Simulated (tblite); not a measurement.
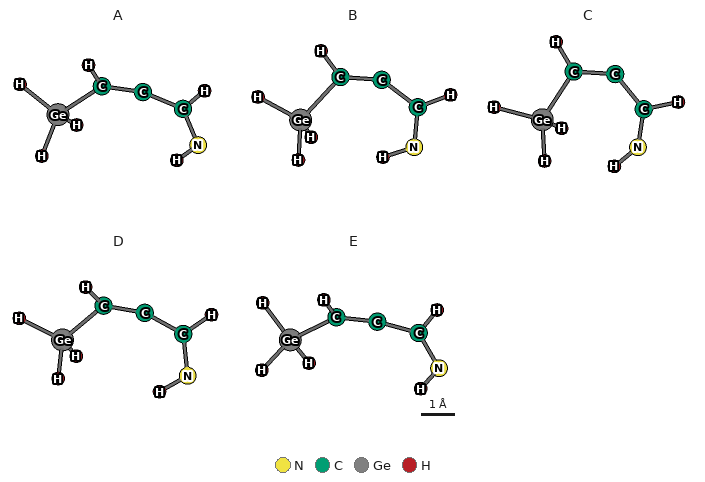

5 geometries from one relaxation of C3H6GeN (multiplicity 2), in shuffled order. The picture is a ball-and-stick view, seen at a tilt.

Method: tblite, GFN2-xTB geometry optimisation, gas phase. 

Put them in the order of the run, from the start to the converged end.

C, B, D, A, E. They are steps 0, 30, 41, 61, 120, at +1.137 eV, +0.451 eV, +0.187 eV, +0.016 eV relative to the last. An H atom moves most after the best rigid fit: 1.88 Å. By element the largest moves are H 1.88 Å, N 1.22 Å, C 0.70 Å, Ge 0.63 Å. Some distances before and after: Ge–H 1.579 → 1.492 Å, C–Ge 1.893 → 1.975 Å, C–C 1.415 → 1.364 Å, Ge–H 1.549 → 1.498 Å. Bond angles that change, for instance: C–C–C 129.2° → 170.1°, C–N–H 140.4° → 113.3°, N–C–C 132.9° → 126.6°. Among other motions, groups turn about C–Ge by about 60°. The energy falls by 1.137 eV in 120 geometry steps. Cost: 0.55 s on 1 thread of Arm Neoverse V1, with other jobs on the host.
